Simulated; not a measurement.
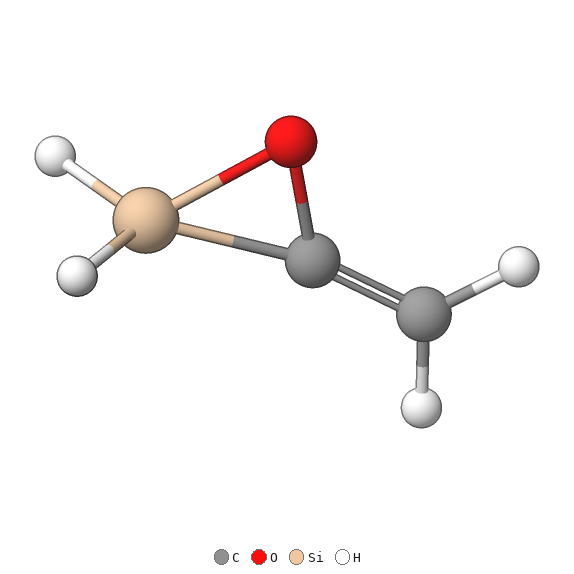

The picture shows the input geometry.

Input file:

```yaml
crystal:
  periodic: [false, false, false]
  atoms:
    - {symbol: C, position_ang: [-0.192482, 1.601689, -0.218418]}
    - {symbol: C, position_ang: [0.005496, 0.322160, 0.026940]}
    - {symbol: O, position_ang: [0.565590, -0.307698, 1.147807]}
    - {symbol: Si, position_ang: [0.105653, -1.450532, -0.009454]}
    - {symbol: H, position_ang: [-0.644613, 1.906910, -1.151791]}
    - {symbol: H, position_ang: [0.090496, 2.361883, 0.501499]}
    - {symbol: H, position_ang: [1.198409, -2.171972, -0.693166]}
    - {symbol: H, position_ang: [-1.036350, -2.319540, 0.340782]}
basis:
  gaussian: {orbitals: "6-31G*"}
hamiltonian: {xc: {name: r2SCAN}, dispersion: rvv10}
md: {timestep: 2 fs, n_steps: 50, ensemble: nvt_langevin, temperature: 300, initial_velocities: maxwell_boltzmann, friction: 0.01, seed: 278}
```

It was started with:

```sh
dft run in.yaml --threads 2 --pin off --events-out ev --progress --plain --max-ram 4352MiB
```

Output (its end):

```
mean field -12056.76471872 eV, -443.0779310441 hartree, gradient 1.9e-5 eV, S^2 0.000000; 1 other end points of the search recorded, 0 dependent functions left out
the calculation of the forces begins
reference -12056.76472753 eV, -443.0779313680 hartree; 19, 19 occupied and 53, 53 virtual orbitals, 843 factors
md step    50: t =   100.00 fs  T =   172.6 K  F+E_penalty+E_count = -12056.76471872 eV  E_kin = 0.178492 eV  (29 SCF iters)
Total energy: -12056.76472753 eV, -443.0779313680 hartree
Atom 0 at    -0.040534     1.776522    -0.486938 Å, force     0.956881    -2.128903     2.307436 eV/Å
Atom 1 at     0.099364     0.459849    -0.148598 Å, force    -0.275879     1.011137    -0.417779 eV/Å
Atom 2 at     0.342150    -0.083998     1.170959 Å, force    -0.416191     0.756945     0.099697 eV/Å
Atom 3 at     0.106115    -1.337423     0.069956 Å, force    -0.083034     0.071095    -0.938591 eV/Å
Atom 4 at    -0.073085     2.166677    -1.467811 Å, force    -0.318386     0.043038    -1.108498 eV/Å
Atom 5 at     0.152220     2.470042     0.337533 Å, force    -0.174943     0.121020    -0.180732 eV/Å
Atom 6 at     1.337722    -2.111094    -0.189085 Å, force    -0.019678    -0.163296    -0.034866 eV/Å
Atom 7 at    -1.146156    -2.172891    -0.002578 Å, force     0.331229     0.288964     0.273334 eV/Å
Dipole moment:    -0.037832    -0.331168    -0.210315 e Å
```

The run converged.

The run behind this (8 atoms in its input) needed 3 min of wall time on 2 threads of Arm Neoverse V1. The host was shared, and the program was a development build.
